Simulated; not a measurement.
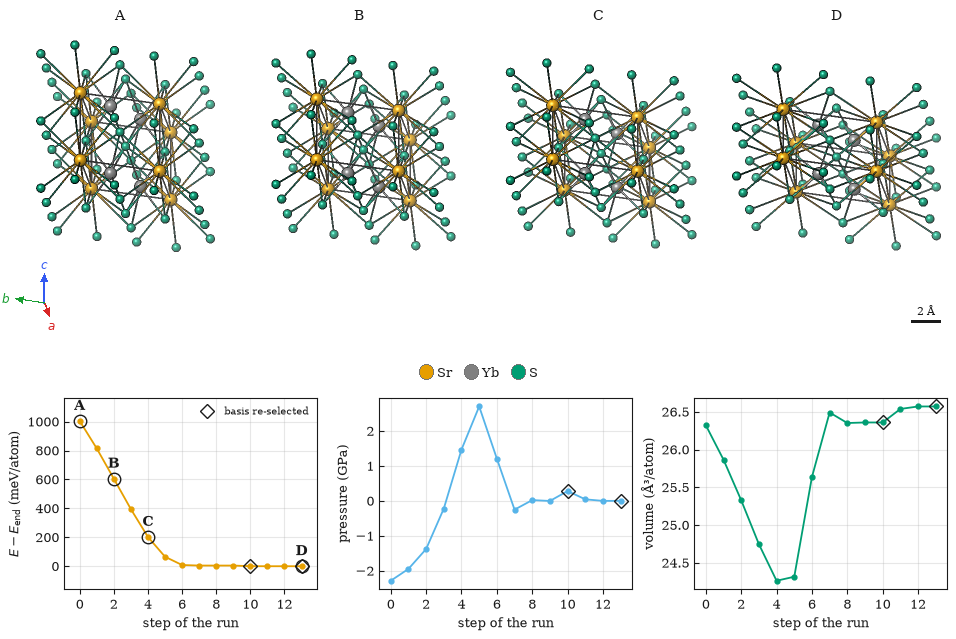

Frames of a relaxation of a crystal of SrYb₂S₃ (a generated structure, set up in P6/mmm), marked on the history of the run. Style: ball-and-stick. Shown: the cell of the calculation, from a free direction.

Method: DFT PBE, scalar-relativistic, plane waves, PAW.

The input:
```yaml
crystal:
  lattice:
    - [6.03011014, 0.0, 0.0]
    - [-3.01505507, 5.22222857, 0.0]
    - [0.0, 0.0, 5.01525982]
  atoms:
    - { symbol: Sr, position: [0.0, 0.0, 0.0] }
    - { symbol: Yb, position: [0.33333333, 0.66666667, 0.0] }
    - { symbol: Yb, position: [0.66666667, 0.33333333, 0.0] }
    - { symbol: S, position: [0.5, 0.0, 0.5] }
    - { symbol: S, position: [0.0, 0.5, 0.5] }
    - { symbol: S, position: [0.5, 0.5, 0.5] }
basis:
  ecutwfc: 420
kpoints:
  mp_grid: { grid: [6, 6, 8] }
hamiltonian:
  xc: pbe
scf:
  occupations: { method: gaussian, width: 0.1 }
output:
  forces: true
  stress: true
  eigenvalues: true
relax:
  adjacent_minimum: "off"
  f_tol: 0.01
  max_steps: 80
  cell: { stress_tol: 0.05 }
```

Run as
```bash
dft run input.yaml --threads 1 --pin off --max-ram 2048MiB --backend cpu --events-out ev --progress --plain --runs-dir out
```

**Describe the path.**

The atoms keep their places relative to the cell (all moves are under 0.005 Å). Cell: a = b 6.030 → 7.107 Å (+17.9 %), c 5.015 → 3.645 Å (−27.3 %). Volume +0.9 %. Among the contacts that change: Sr1–Yb2 3.481 → 4.103 Å, Yb2–Yb3 3.481 → 4.103 Å, Yb2–S4 3.053 → 2.744 Å, Sr1–S4 3.922 → 3.993 Å. Among the angles between lasting bonds that change: Yb2–S6–Yb3 69.5° → 96.8°, S4–Yb2–S4 110.5° → 83.2°, Yb2–S6–Yb2 110.5° → 83.2°. The space group stays P6/mmm (No. 191). After 11 accepted moves (13 points after the start) the energy has fallen by 1005 meV per atom. All forces vanish by symmetry, so only the cell relaxes. Pressure: −2.28 GPa at the start and 0.00 GPa at the end. The SCF was repeated twice at an unchanged geometry on a basis and grid sized afresh for the cell, which shifted the energy by 4.3 meV per atom at most. Energy changes below include the shifts from bases selected anew. From step 0 to 2: volume −3.8 %, energy −399 meV per atom. From step 2 to 4: volume −4.2 %, energy −403 meV per atom. From step 4 to 13: volume +9.5 %, energy −202 meV per atom.

Limits of the set-up: 4f states are treated without a Hubbard U.

The PBE cell relaxation behind this (6 atoms in its input) took 5.2 min (wall time) on one thread of Arm Neoverse V1, with a peak memory of 0.53 GiB. The host was shared, so the time is rough. The program was a development build.
